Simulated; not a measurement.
**Single-point calculation, with input and output: SrLaCuS3**

- system: SrLaCuS3 (Pnma, 24 atoms in the cell)
- method: DFT PBE, scalar-relativistic, plane waves, PAW, no spin polarisation

The structure was built on a prototype by a generator; it need not be a known phase. Figures and captions count atoms from 1; the log counts them from 0 in places.

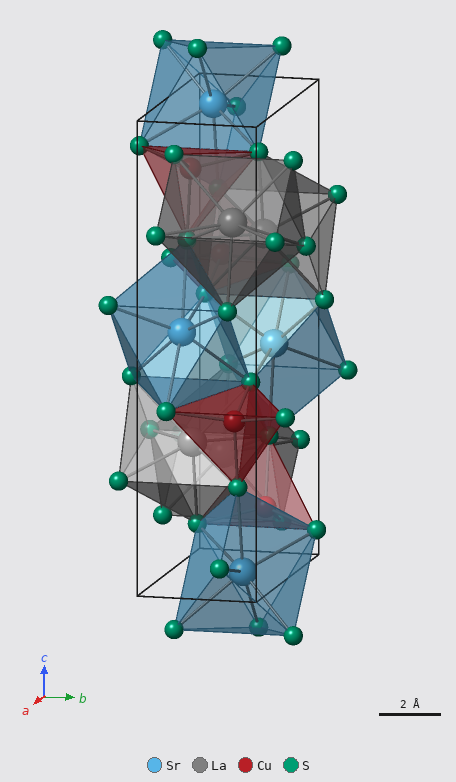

The input geometry (polyhedral view of the cell of the calculation, seen slightly off an axis; polyhedra are completed across the faces of the cell).

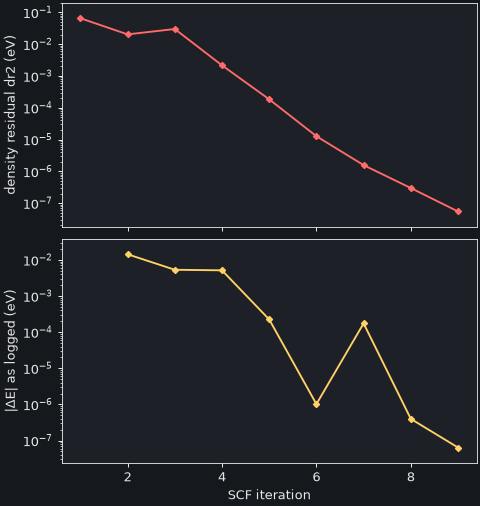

Convergence of the self-consistent field: density residual dr2 and size of the energy change against the SCF iteration. The residual falls almost steadily, with no more than small rises.

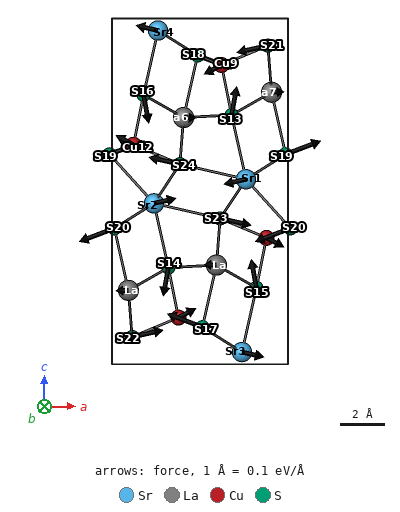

Forces on the atoms as black arrows (ball-and-stick view of the cell of the calculation, along the b axis; atoms are numbered from 1 in the order of the input). The largest act on S17, S18, S19, S20 (0.18 eV/Å); S21, S22, S23, S24 (0.15 eV/Å); S13, S14, S15, S16 (0.14 eV/Å); all 4 Sr atoms (0.11 eV/Å), among others. The geometry is not a stationary point of this energy.

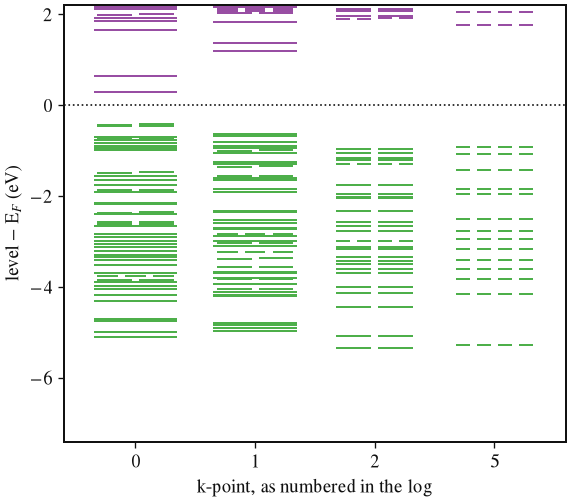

Kohn–Sham levels near the Fermi level (dotted) at the few k-points that the log prints; levels within 0.02 eV of each other stand side by side. Among these points the highest filled and lowest empty levels are 0.71 eV apart; the gap on the full mesh, 0.60 eV, has an edge at a point that isn't printed.

These pictures come from the run below.

### The input
```yaml
crystal:
  lattice:
    - [8.1682, 0.0, 0.0]
    - [0.0, 4.0748, 0.0]
    - [0.0, 0.0, 16.0394]
  atoms:
    - { symbol: Sr, position: [0.761501, 0.25, 0.534847] }
    - { symbol: Sr, position: [0.238499, 0.75, 0.465153] }
    - { symbol: Sr, position: [0.738499, 0.75, 0.034847] }
    - { symbol: Sr, position: [0.261501, 0.25, 0.965153] }
    - { symbol: La, position: [0.593506, 0.25, 0.286598] }
    - { symbol: La, position: [0.406494, 0.75, 0.713402] }
    - { symbol: La, position: [0.906494, 0.75, 0.786598] }
    - { symbol: La, position: [0.093506, 0.25, 0.213402] }
    - { symbol: Cu, position: [0.622484, 0.25, 0.865287] }
    - { symbol: Cu, position: [0.377516, 0.75, 0.134713] }
    - { symbol: Cu, position: [0.877516, 0.75, 0.365287] }
    - { symbol: Cu, position: [0.122484, 0.25, 0.634713] }
    - { symbol: S, position: [0.679443, 0.25, 0.72073] }
    - { symbol: S, position: [0.320557, 0.75, 0.27927] }
    - { symbol: S, position: [0.820557, 0.75, 0.22073] }
    - { symbol: S, position: [0.179443, 0.25, 0.77927] }
    - { symbol: S, position: [0.513681, 0.25, 0.107034] }
    - { symbol: S, position: [0.486319, 0.75, 0.892966] }
    - { symbol: S, position: [0.986319, 0.75, 0.607034] }
    - { symbol: S, position: [0.013681, 0.25, 0.392966] }
    - { symbol: S, position: [0.885701, 0.25, 0.921403] }
    - { symbol: S, position: [0.114299, 0.75, 0.078597] }
    - { symbol: S, position: [0.614299, 0.75, 0.421403] }
    - { symbol: S, position: [0.385701, 0.25, 0.578597] }
basis:
  ecutwfc: 420
kpoints:
  mp_grid: { grid: [2, 4, 1] }
hamiltonian:
  xc: pbe
scf:
  occupations: { method: gaussian, width: 0.1 }
output:
  forces: true
  stress: true
  eigenvalues: true
```

Run as:
```bash
dft run input.yaml --threads 8 --pin off --max-ram 22528MiB --backend cpu --events-out ev --progress --plain --runs-dir out
```

### Log
```
Engine: dft, x86_64-unknown-linux-gnu
Pseudopotentials: kind: paw
Pseudopotential: Sr, paw, valence charge 10, recommended cutoff 420 eV (normal), Sr.paw
Pseudopotential: La, paw, valence charge 11, recommended cutoff 420 eV (normal), La.paw
Pseudopotential: Cu, paw, valence charge 19, recommended cutoff 420 eV (normal), Cu.paw
Pseudopotential: S, paw, valence charge 6, recommended cutoff 420 eV (normal), S.paw
Functional definition: PBE
  parameter kappa = 0.804
  parameter beta = 0.06672455060314922
  exchange = pbe_x(kappa = kappa, mu = beta*pi^2/3)
  correlation = pbe_c(beta = beta)
Crystal: 24 atoms, lattice volume = 533.852 Å³
Basis set: ecut = 420 eV, 10435 PW (Γ), exchange–correlation on 120×60×216 points (8 copies of the dense FFT grid, shifted against one another)
Bands: 140, of which v1, the nominal top of the filled ones, is band 116 counted from 1 (115 counted from 0)
Symmetry: 8 space group operations
Space group: Pnma (ITA 62), of the structure as read, at distance tolerance 8.1e-5 Å
k-points: 6 of 8
Non-local potential: Sr, projectors of the file, l = 0: 3, l = 1: 2, l = 2: 2
Non-local potential: La, projectors of the file, l = 0: 3, l = 1: 2, l = 2: 2, l = 3: 3
Non-local potential: Cu, projectors of the file, l = 0: 3, l = 1: 2, l = 2: 3, l = 3: 1
Non-local potential: S, projectors of the file, l = 0: 2, l = 1: 2, l = 2: 2
PAW form: soft (Blöchl's): semilocal exchange-correlation on the pseudo side does not see the compensation charge
PAW one-centre angular grid: Sr, 110 points (default); XC on 64 Gauss nodes
PAW one-centre angular grid: La, 590 points (default); XC on 64 Gauss nodes
PAW one-centre angular grid: Cu, 590 points (default); XC on 64 Gauss nodes
PAW one-centre angular grid: S, 110 points (default); XC on 64 Gauss nodes
Initial density: superposition of atomic densities (neutral atoms: chi_scale 0, normalization atom), corrected by the library's trained network
Initial wavefunctions: pseudopotential atomic-orbital guess
Functional: x = pbe(κ = 0.804, μ = 0.2195149727645171), c = pbe(β = 0.06672455060314922)
SCF iter   1: F=—  HF=-76543.739628 eV  |F-HF|=—  |Δ(HF+E_count)|=         —  Δρ=2.59e-3  dr2=6.57e-2  ethr=1.77e-3  ⟨swp⟩=7.5  Hψ=3515  notcnv=0
preconditioner: auto → Resta (q_TF=auto, 2.374 Å⁻¹)  ε∞=6.0  [insulator: Δε(μ)=0.652 eV  Ē_g=9.741 eV  σ=0.100 eV  W_gap=1.00  n_scr=132 (ndim 8)  ℏωp=21.8 eV  f_vac=0.013  D(μ)=0.00/eV (n_scr^D=0)  ε∞_Penn≈6.0]
SCF iter   2: F=—  HF=-76543.753976 eV  |F-HF|=—  |Δ(HF+E_count)|=   1.43e-2  Δρ=1.82e-3  dr2=2.04e-2  ethr=2.83e-5  ⟨swp⟩=2.3  Hψ=1647  notcnv=0  defer=63
SCF iter   3: F=—  HF=-76543.759301 eV  |F-HF|=—  |Δ(HF+E_count)|=   5.33e-3  Δρ=2.83e-3  dr2=3.01e-2  ethr=8.81e-6  ⟨swp⟩=2.0  Hψ=1432  notcnv=0  defer=43
automatic band count: iteration 3 solves 134 bands in place of 140: the levels show a gap, and the empty bands left out lie too high to hold charge; the band table lists the bands solved (type scf.n_extra_bands for more)
SCF iter   4: F=—  HF=-76543.754166 eV  |F-HF|=—  |Δ(HF+E_count)|=   5.14e-3  Δρ=7.60e-4  dr2=2.17e-3  ethr=8.81e-6  ⟨swp⟩=2.0  Hψ=1427  notcnv=0  defer=43
SCF iter   5: F=—  HF=-76543.753941 eV  |F-HF|=—  |Δ(HF+E_count)|=   2.25e-4  Δρ=1.70e-4  dr2=1.85e-4  ethr=9.37e-7  ⟨swp⟩=2.0  Hψ=1002  notcnv=0  defer=43
SCF iter   6: F=—  HF=-76543.753940 eV  |F-HF|=—  |Δ(HF+E_count)|=   1.02e-6  Δρ=4.44e-5  dr2=1.28e-5  ethr=7.96e-8  ⟨swp⟩=2.0  Hψ=1154  notcnv=0  defer=43
SCF iter   7: F=—  HF=-76543.754115 eV  |F-HF|=—  |Δ(HF+E_count)|=   1.75e-4  Δρ=1.87e-5  dr2=1.58e-6  ethr=5.54e-9  ⟨swp⟩=2.0  Hψ=1270  notcnv=0  defer=8
SCF iter   8: F=—  HF=-76543.754116 eV  |F-HF|=—  |Δ(HF+E_count)|=   3.98e-7  Δρ=8.28e-6  dr2=3.00e-7  ethr=6.83e-10  ⟨swp⟩=2.0  Hψ=1251  notcnv=0  defer=8
SCF iter   9: F=-76543.754116 eV  HF=-76543.754116 eV  |F-HF|=4.85e-8  |Δ(HF+E_count)|=   6.41e-8  Δρ=3.29e-6  dr2=5.50e-8  ethr=4.31e-11  ⟨swp⟩=12.8  Hψ=3823  notcnv=0
SCF 1 converged in 9 iterations: F = -76543.754116 eV  dr2 = 5.50e-8
  greatest PAW one-centre occupation: 1.000 electrons in one spin orbital (limit 2), on the Cu atom at site 11 (counted from 0), in its partial waves of l = 0
SCF converged after 9 iterations
Free energy (F): -76543.754116 eV
Harris-Foulkes:  -76543.754116 eV  (|F-HF|=4.85e-8)
Internal energy: -76543.754113 eV  (E = F + TS)
E sigma→0 (E₀):  -76543.754115 eV
Entropy (-TS):   -0.000003 eV (-0.000 meV/atom)
Fermi energy:    9.470166 eV
--- Per-component energies (eV) ---
  E_band       = -2289.939989
  E_kinetic    = 4244.125254
  E_local      = -30921.796941  (includes V_loc(G=0)·N_el)
  E_nonlocal   = 3117.559354
  E_hartree    = 13179.952210
  E_xc         = -2784.248507
  E_vxc        = -2763.526763  (∫ρ·V_xc dr)
  E_paw        = -46324.119681  (= ΣΔE_a)
  E_vpaw       = -2326.250682  (= ΣTr[D̂ρ^β])
  E_aug_tail   = 0.001129  (compensation charges beyond the density's cutoff)
  E_ewald      = -17055.226931
  E_smearing   = -0.000003  (= −TS)
  E_closure    = 0.000000  (closes the sum)
  Σ components = -76543.754116   (vs F -76543.754116, Δ=0.00e0)
--- Forces (eV/Å), atoms counted from 1 ---
  atom   1  Sr    -0.10516565    -0.00000000    -0.02401839
  atom   2  Sr     0.10516565     0.00000000     0.02401839
  atom   3  Sr     0.10516565    -0.00000000    -0.02401839
  atom   4  Sr    -0.10516565     0.00000000     0.02401839
  atom   5  La    -0.06031440     0.00000000     0.00189896
  atom   6  La     0.06031440    -0.00000000    -0.00189896
  atom   7  La     0.06031440     0.00000000     0.00189896
  atom   8  La    -0.06031440    -0.00000000    -0.00189896
  atom   9  Cu    -0.08387465    -0.00000000    -0.04410612
  atom  10  Cu     0.08387465     0.00000000     0.04410612
  atom  11  Cu     0.08387465    -0.00000000    -0.04410612
  atom  12  Cu    -0.08387465     0.00000000     0.04410612
  atom  13  S      0.02454388     0.00000000     0.13505212
  atom  14  S     -0.02454388    -0.00000000    -0.13505212
  atom  15  S     -0.02454388     0.00000000     0.13505212
  atom  16  S      0.02454388    -0.00000000    -0.13505212
  atom  17  S     -0.16539300     0.00000000     0.06276797
  atom  18  S      0.16539300    -0.00000000    -0.06276797
  atom  19  S      0.16539300     0.00000000     0.06276797
  atom  20  S     -0.16539300    -0.00000000    -0.06276797
  atom  21  S     -0.14675268    -0.00000000    -0.03240765
  atom  22  S      0.14675268     0.00000000     0.03240765
  atom  23  S      0.14675268    -0.00000000    -0.03240765
  atom  24  S     -0.14675268     0.00000000     0.03240765
  max |Σ_I F_I| component: 5.55e-17 eV/Å
--- Stress (GPa, compression-positive) ---
        1.369854      -0.000000      -0.000000
       -0.000000      -0.688706       0.000000
       -0.000000       0.000000       1.481210
  P = ⅓ Tr σ = 0.7208 GPa (7.208 kbar)
--- Band table (eV; the first three rows and the last of 6) ---
  k-point 0: bands = ["-102.4450", "-102.4450", "-102.4450", "-102.4450", "-59.8603", "-59.8603", "-59.8603", "-59.8603", "-59.8447", "-59.8447", "-59.8447", "-59.8447", "-59.8054", "-59.8054", "-59.8054", "-59.8054", "-25.2473", "-25.2473", "-25.2432", "-25.2432", "-23.0652", "-23.0652", "-23.0467", "-23.0467", "-7.5055", "-7.5042", "-7.4780", "-7.4485", "-7.4336", "-7.3820", "-7.3452", "-7.2892", "-7.2583", "-7.2576", "-7.2528", "-7.2410", "-7.2410", "-7.2273", "-6.9874", "-6.9606", "-6.8983", "-6.8955", "-6.7900", "-6.7882", "-6.6733", "-6.6724", "-6.6201", "-6.6201", "-3.6303", "-3.3658", "-2.9777", "-2.8353", "-2.8186", "-2.7632", "-2.5562", "-2.4647", "-2.3997", "-2.3422", "-2.2606", "-2.2497", "4.3673", "4.4822", "4.7231", "4.7539", "5.1546", "5.2819", "5.4224", "5.4920", "5.5728", "5.6085", "5.6195", "5.6987", "5.7048", "5.7056", "5.7827", "5.9436", "6.0495", "6.0697", "6.1247", "6.1656", "6.2472", "6.3391", "6.4131", "6.4752", "6.5697", "6.6415", "6.7970", "6.8468", "6.8480", "6.8882", "6.8978", "7.0694", "7.0935", "7.1099", "7.2981", "7.3226", "7.5492", "7.5919", "7.5957", "7.7035", "7.8183", "7.9154", "7.9723", "7.9899", "8.4804", "8.5186", "8.5721", "8.6258", "8.6956", "8.7350", "8.7365", "8.7654", "9.0026", "9.0160", "9.0324", "9.0516", "9.7643", "10.1088", "11.1280", "11.3248", "11.3772", "11.4632", "11.4826", "11.5866", "11.6113", "11.6176", "11.6371", "11.6650", "11.6890", "11.6939", "11.7027", "11.7097", "11.7545", "11.7599"]
  k-point 1: bands = ["-102.4450", "-102.4450", "-102.4450", "-102.4450", "-59.8603", "-59.8603", "-59.8603", "-59.8603", "-59.8447", "-59.8447", "-59.8447", "-59.8447", "-59.8054", "-59.8054", "-59.8054", "-59.8054", "-25.2415", "-25.2414", "-25.2386", "-25.2386", "-23.0501", "-23.0501", "-23.0327", "-23.0327", "-7.4339", "-7.4312", "-7.4234", "-7.4154", "-7.4019", "-7.3956", "-7.3939", "-7.3892", "-7.3669", "-7.3592", "-7.2921", "-7.2871", "-7.1692", "-7.1377", "-7.0729", "-7.0539", "-6.9271", "-6.9131", "-6.8811", "-6.8618", "-6.8510", "-6.8350", "-6.7514", "-6.7501", "-3.1432", "-2.9507", "-2.8175", "-2.7879", "-2.7541", "-2.6784", "-2.6469", "-2.6172", "-2.5259", "-2.4084", "-2.3795", "-2.3211", "4.4877", "4.5652", "4.6196", "4.6656", "5.2629", "5.2967", "5.3623", "5.4151", "5.4183", "5.5389", "5.6348", "5.6471", "5.6712", "5.7706", "5.7947", "5.9077", "5.9124", "6.0863", "6.1049", "6.2287", "6.2297", "6.2414", "6.3611", "6.4310", "6.4441", "6.4837", "6.5847", "6.6210", "6.6232", "6.6279", "6.7308", "6.7723", "6.8741", "6.9440", "7.1063", "7.1454", "7.5584", "7.6127", "7.8186", "7.8462", "7.8540", "7.8755", "7.8998", "7.9146", "8.1026", "8.1191", "8.1839", "8.2247", "8.4170", "8.4613", "8.4732", "8.5195", "8.5597", "8.6581", "8.7886", "8.8264", "10.6587", "10.8427", "11.2960", "11.4949", "11.5043", "11.5342", "11.5435", "11.5500", "11.5843", "11.5888", "11.5913", "11.6232", "11.7113", "11.7153", "11.7217", "11.7284", "11.7315", "11.7352"]
  k-point 2: bands = ["-102.4450", "-102.4450", "-102.4450", "-102.4450", "-59.8603", "-59.8603", "-59.8603", "-59.8603", "-59.8448", "-59.8448", "-59.8448", "-59.8448", "-59.8054", "-59.8054", "-59.8054", "-59.8054", "-25.2348", "-25.2348", "-25.2348", "-25.2348", "-23.0349", "-23.0349", "-23.0186", "-23.0186", "-7.5387", "-7.5387", "-7.5277", "-7.5277", "-7.4737", "-7.4737", "-7.3490", "-7.3490", "-7.3202", "-7.3202", "-7.3137", "-7.3137", "-7.2674", "-7.2674", "-7.1396", "-7.1396", "-7.0119", "-7.0119", "-6.8091", "-6.8091", "-6.8022", "-6.8022", "-6.7125", "-6.7125", "-3.1073", "-3.1073", "-2.7206", "-2.7206", "-2.6632", "-2.6632", "-2.4965", "-2.4965", "-2.4491", "-2.4491", "-2.3657", "-2.3657", "4.1219", "4.1219", "4.3817", "4.3817", "5.0259", "5.0259", "5.3269", "5.3269", "5.4600", "5.4600", "5.7769", "5.7769", "5.8656", "5.8656", "5.9618", "5.9618", "6.0409", "6.0409", "6.1150", "6.1150", "6.3112", "6.3112", "6.3387", "6.3387", "6.4731", "6.4731", "6.4875", "6.4875", "6.6938", "6.6938", "6.8087", "6.8087", "6.9046", "6.9046", "7.1339", "7.1339", "7.4310", "7.4310", "7.4533", "7.4533", "7.5225", "7.5225", "7.7207", "7.7207", "8.1739", "8.1739", "8.1798", "8.1798", "8.2639", "8.2639", "8.3088", "8.3088", "8.4157", "8.4157", "8.5023", "8.5023", "11.3739", "11.3739", "11.3777", "11.3777", "11.4253", "11.4253", "11.5365", "11.5365", "11.5757", "11.5757", "11.6748", "11.6748", "11.6782", "11.6782", "11.7113", "11.7113", "11.7713", "11.7713"]
  k-point 5: bands = ["-102.4450", "-102.4450", "-102.4450", "-102.4450", "-59.8603", "-59.8603", "-59.8603", "-59.8603", "-59.8448", "-59.8448", "-59.8448", "-59.8448", "-59.8054", "-59.8054", "-59.8054", "-59.8054", "-25.2348", "-25.2348", "-25.2348", "-25.2348", "-23.0268", "-23.0268", "-23.0268", "-23.0268", "-7.5472", "-7.5472", "-7.5472", "-7.5472", "-7.3799", "-7.3799", "-7.3799", "-7.3799", "-7.3077", "-7.3077", "-7.3077", "-7.3077", "-7.2366", "-7.2366", "-7.2366", "-7.2366", "-6.8949", "-6.8949", "-6.8949", "-6.8949", "-6.7753", "-6.7753", "-6.7753", "-6.7753", "-2.7952", "-2.7952", "-2.7952", "-2.7952", "-2.6945", "-2.6945", "-2.6945", "-2.6945", "-2.4091", "-2.4091", "-2.4091", "-2.4091", "4.1953", "4.1953", "4.1953", "4.1953", "5.3148", "5.3148", "5.3148", "5.3148", "5.6342", "5.6342", "5.6342", "5.6342", "5.8580", "5.8580", "5.8580", "5.8580", "6.0652", "6.0652", "6.0652", "6.0652", "6.3005", "6.3005", "6.3005", "6.3005", "6.5111", "6.5111", "6.5111", "6.5111", "6.6877", "6.6877", "6.6877", "6.6877", "6.9653", "6.9653", "6.9653", "6.9653", "7.5059", "7.5059", "7.5059", "7.5059", "7.6215", "7.6215", "7.6215", "7.6215", "8.0379", "8.0379", "8.0379", "8.0379", "8.4022", "8.4022", "8.4022", "8.4022", "8.5442", "8.5442", "8.5442", "8.5442", "11.2412", "11.2412", "11.2412", "11.2412", "11.5134", "11.5134", "11.5134", "11.5134", "11.6902", "11.6902", "11.6902", "11.6902", "11.7254", "11.7254", "11.7254", "11.7254", "11.7555", "11.7555"]
```

### Summary

| quantity | value |
| --- | --- |
| outcome | converged |
| space group (tolerance 0.01 Å) | Pnma (62) |
| electrons treated | 232 |
| free energy | −76543.7541 eV |
| Fermi energy | 9.470 eV |
| gap on the k-point mesh | 0.60 eV |
| pressure | 0.72 GPa |
| largest force (length of the vector) | 0.177 eV/Å |
| hardware | 8 threads of Intel Xeon @ 2.90GHz (Ice Lake), 64 GiB of memory available, shared host |
| wall time | 5.1 s (CPU time 34 s) |
| peak memory | 2.4 GiB |
